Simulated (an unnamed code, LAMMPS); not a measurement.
# A ladder of settings on amorphous Hg33S25Se8 (66 atoms), part 3 of 3

Aim: see how far forces, energy and pressure of amorphous Hg33S25Se8 (66 atoms) move when the settings change, and what each change costs. A setting counts as converged where the r.m.s. difference of forces stays under 1 % of the r.m.s. force.

unnamed code; Kohn-Sham DFT, PBE, PAW (set soft_2, large core), plane waves.

The cell: 33 Hg, 25 S and 8 Se. The quench rate of 1000 K/ps is orders of magnitude faster than experiment. The network of bonds at the start is that of the classical potential that made the cell. Sampling is at Γ alone, for a cell whose shortest periodic width is 12 Å. Spin–orbit coupling is left out.

So far. Step 6 (Cutoff 250 eV): Forces differ from the reference by 21 meV/Å r.m.s., 5.5 % of their size, far over a tolerance of 1 %; the energy by +443 meV/atom and the pressure by +0.13 GPa. The setting is coarser than the default on purpose. Step 7 (Functional RPBE): Forces differ from the reference by 22 meV/Å r.m.s., 5.8 % of their size; the pressure by +2.1 GPa.

## (10) Local order

These statistics describe the geometry on which the runs were made.

Density 7.67 g/cm³, 26.41 Å³ an atom.

g(r), total and by pair (bins of 0.2 Å):

| r (Å) | total | Hg-Hg | Hg-S | Hg-Se | S-S | S-Se | Se-Se |
| --- | --- | --- | --- | --- | --- | --- | --- |
| 2.50 | 0.82 | 0.00 | 2.17 | 0.00 | 0.00 | 0.00 | 0.00 |
| 2.70 | 3.40 | 0.00 | 6.44 | 7.57 | 0.00 | 0.48 | 0.00 |
| 2.90 | 0.96 | 0.00 | 1.10 | 3.24 | 1.02 | 0.00 | 0.00 |
| 3.10 | 0.93 | 0.25 | 0.70 | 0.57 | 3.47 | 0.00 | 2.15 |
| 3.30 | 0.70 | 1.15 | 0.32 | 0.47 | 1.23 | 0.33 | 1.96 |
| 3.50 | 0.80 | 1.67 | 0.33 | 0.42 | 1.07 | 0.00 | 3.49 |
| 3.70 | 0.61 | 1.11 | 0.49 | 0.18 | 0.84 | 0.00 | 0.00 |
| 3.90 | 1.15 | 2.25 | 0.56 | 0.70 | 0.58 | 2.03 | 1.37 |
| 4.10 | 1.26 | 1.92 | 0.90 | 0.79 | 1.59 | 1.24 | 0.00 |
| 4.30 | 1.45 | 1.79 | 1.14 | 0.58 | 2.15 | 1.90 | 1.22 |
| 4.50 | 1.33 | 1.58 | 1.25 | 0.91 | 0.54 | 2.22 | 5.26 |
| 4.70 | 1.12 | 0.76 | 0.95 | 1.18 | 1.72 | 1.72 | 1.96 |
| 4.90 | 0.80 | 0.63 | 0.77 | 0.87 | 1.21 | 0.43 | 1.81 |
| 5.10 | 0.77 | 0.59 | 0.94 | 0.80 | 0.93 | 0.39 | 0.00 |
| 5.30 | 0.78 | 0.59 | 0.75 | 1.12 | 0.95 | 0.85 | 0.00 |
| 5.50 | 0.97 | 0.84 | 1.11 | 1.47 | 0.67 | 0.57 | 0.72 |
| 5.70 | 0.92 | 0.71 | 1.16 | 1.29 | 0.75 | 0.43 | 0.00 |
| 5.90 | 0.76 | 0.65 | 0.82 | 0.99 | 0.64 | 0.60 | 1.24 |

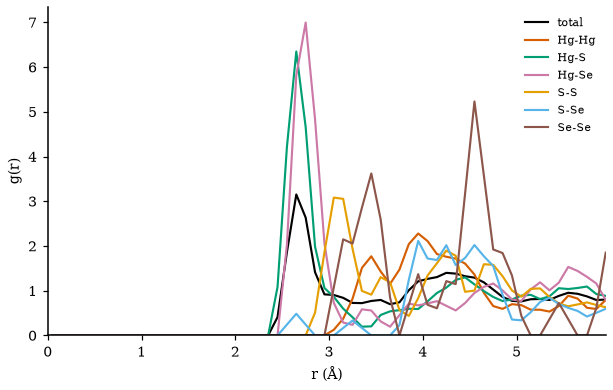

Pair distribution functions, lightly smoothed.

Bonds by pair of elements; cutoffs follow the first minimum of g(r), held within bounds set by covalent radii, and pairs that aren't listed don't count as bonded:

```
pair A-B  cutoff (Å)  bonds  mean length (Å)  spread (Å)  shortest (Å)  B about A  A about B
    Hg-S        3.15     90             2.72       0.148          2.54       2.73        3.6
   Hg-Se        3.18     33             2.76       0.102          2.61          1       4.12
```

The cutoff for Hg-S falls short of the minimum of g(r), so counts run low and odd coordinations can be artefacts.

How many atoms have how many bonded neighbours:

| element | mean | 2 | 3 | 4 | 5 | 6 |
| --- | --- | --- | --- | --- | --- | --- |
| Hg | 3.73 | 2 | 10 | 16 | 5 | 0 |
| S | 3.6 | 4 | 7 | 9 | 5 | 0 |
| Se | 4.12 | 0 | 2 | 4 | 1 | 1 |

Bond angles, per cent of each kind in bins of 5°:

```csv
angle (°),Hg-S-Hg,S-Hg-S,S-Hg-Se,Hg-Se-Hg,Se-Hg-Se
60–65,0.0,3.0,0.0,0.0,0.0
65–70,0.8,4.0,1.5,0.0,0.0
70–75,5.4,4.0,0.0,5.5,0.0
75–80,7.8,3.0,0.0,3.6,15.4
80–85,9.3,7.0,0.0,9.1,0.0
85–90,10.9,5.0,4.6,7.3,0.0
90–95,6.2,5.0,15.4,5.5,7.7
95–100,10.9,4.0,12.3,5.5,0.0
100–105,8.5,11.0,9.2,14.5,7.7
105–110,8.5,12.0,9.2,10.9,7.7
110–115,5.4,10.0,13.8,10.9,23.1
115–120,3.1,10.0,6.2,5.5,23.1
120–125,6.2,6.0,12.3,3.6,15.4
125–130,0.8,2.0,3.1,3.6,0.0
130–135,1.6,5.0,3.1,1.8,0.0
135–140,1.6,3.0,3.1,1.8,0.0
140–145,2.3,1.0,3.1,1.8,0.0
145–150,1.6,1.0,1.5,0.0,0.0
150–155,1.6,2.0,0.0,3.6,0.0
155–160,0.8,0.0,0.0,0.0,0.0
160–165,4.7,1.0,1.5,3.6,0.0
165–170,1.6,0.0,0.0,0.0,0.0
170–175,0.8,0.0,0.0,1.8,0.0
175–180,0.0,1.0,0.0,0.0,0.0
```

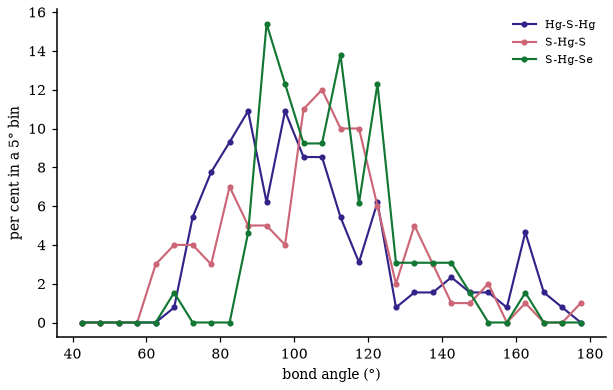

Distributions of the most common bond angles.

Bond angles (no mean is given where the spread exceeds 20°):

```csv
angle,count,mean (°),spread (°)
Hg-S-Hg,129,-,-
S-Hg-S,100,-,-
S-Hg-Se,65,110,17
Hg-Se-Hg,55,-,-
Se-Hg-Se,13,107,15
```

Bond length by coordination (bonds to H left out):

```csv
element,coordination,atoms,mean bond length (Å)
Hg,2,2,2.61
Hg,3,10,2.72
Hg,4,16,2.71
Hg,5,5,2.83
S,2,4,2.68
S,3,7,2.65
S,4,9,2.73
S,5,5,2.78
Se,3,2,2.73
Se,4,4,2.74
Se,5,1,2.77
Se,6,1,2.84
```

Rings of the network by King's shortest-path rule, up to 12 atoms, one path for each pair of neighbours; H, halogens, alkali and alkaline-earth atoms are left out, and the last column divides by all other atoms, bonded or not:

| ring size (atoms) | rings | per network atom |
| --- | --- | --- |
| 4 | 20 | 0.303 |
| 6 | 59 | 0.894 |
| 8 | 56 | 0.848 |
| 10 | 11 | 0.167 |

For some of the pairs, g(r) has its first main peak near 2.6 Å (Hg-S), 2.7 Å (Hg-Se) and 3.1 Å (S-S). Rings of 6 atoms are the most common (40 % of those counted); sizes run from 4 to 10.

A closer look about Se66, one of the 8 Se atoms: 8 atoms, nearest first, numbered in the order of the input, with positions taken from that point.

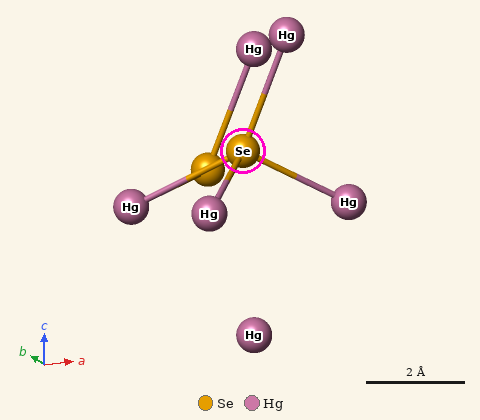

The atoms of the table, within 3.8 Å (arrows a, b, c point along x, y, z); some may hide others; the central atom is ringed.

```
atom      x      y      z  distance (Å)  bonds  Löwdin charge (e)     Fx     Fy  Fz (eV/Å)
Se66   0.00   0.00   0.00          0.00      4              -0.85  -0.01  -0.23       0.28
Hg24   2.28  -0.15  -1.26          2.61      4               1.03   0.52  -0.22      -0.37
Hg11  -1.56  -2.06  -0.70          2.68      2               0.62  -0.58  -0.49       0.68
Hg18   0.76  -0.53   2.52          2.68      3               0.85   0.32   0.17       0.37
 Hg9  -1.87   1.53  -1.37          2.78      4               0.84   0.33  -0.16      -0.36
 Hg8   1.32   2.73   1.40          3.34      4               0.92  -0.05  -0.31      -0.13
Se59   0.49   3.22  -1.20          3.47      3              -0.61  -0.96   0.04      -0.06
 Hg6  -0.19  -1.12  -3.63          3.81      4               0.93  -0.12   0.47      -0.53
```

The column of bonds counts only the pairs Hg-S within 3.15 Å, Hg-Se within 3.18 Å; other neighbours, such as metal atoms beside each other in a compound, aren't counted, and periodic images can show an atom twice.

## (11) Outcome

```json
{
  "free energy per atom": "-6158.3820 eV/atom",
  "pressure": "-0.06446 GPa",
  "r.m.s. force component": "0.3775 eV/Å",
  "wall time of the 5 DFT runs": "9.7 min"
}
```

What this shows: Tightening the reference moves its forces by 0.075 % with a cutoff of 600 eV, within the tolerance. No finished run tests a denser k-mesh on its own, so convergence there is open, and in a cell without a clear gap sampling can be the largest error. Of the other numerical variants, cutoff 250 eV (5.5 %) lies over 1 %. Among the changes of functional, dispersion, potentials or spin set against this reference, functional RPBE moves the forces most, by 22 meV/Å r.m.s. (5.8 %).

2 levels are partly filled, by over 2 % (at Γ alone): at this level the cell shows no clear gap. Levels of broken or missing bonds inside a gap of the host would look the same.

Caveats: The geometry was minimised with a classical potential after classical dynamics and isn't relaxed at this level: its force components are 0.38 eV/Å r.m.s.

Measured cost of this study's runs, whether or not they are used above (Hg33Se8S25, 66 atoms), on shared hosts:

| program | run | level | k-mesh | cutoff | hardware | wall time |
| --- | --- | --- | --- | --- | --- | --- |
| unnamed code | SCF and DOS | PBE | 1×1×1 | 420 eV | 4 threads of Arm Neoverse N1 | 2.4 min |
| unnamed code | SCF and DOS | PBE | 1×1×1 | 600 eV | 4 threads of Arm Neoverse N1 | 2.8 min |
| unnamed code | SCF and DOS | PBE+D3(BJ) | 1×1×1 | 420 eV | 4 threads of Arm Neoverse N1 | 1.9 min |
| unnamed code | SCF and DOS (altered settings) | PBE | 1×1×1 | 250 eV | 4 threads of Arm Neoverse N1 | 50 s |
| unnamed code | SCF and DOS | RPBE | 1×1×1 | 420 eV | 4 threads of Arm Neoverse N1 | 1.8 min |

[Logs are printed without paths, hosts, clocks, repeated set-up lines and the standing remarks that a program may print on its own settings, such as how far it seeks lower states.]

[Hosts, paths, dates, database ids (printed as entryN), source tags and the programs' standing remarks are cut or masked in the printed files.]
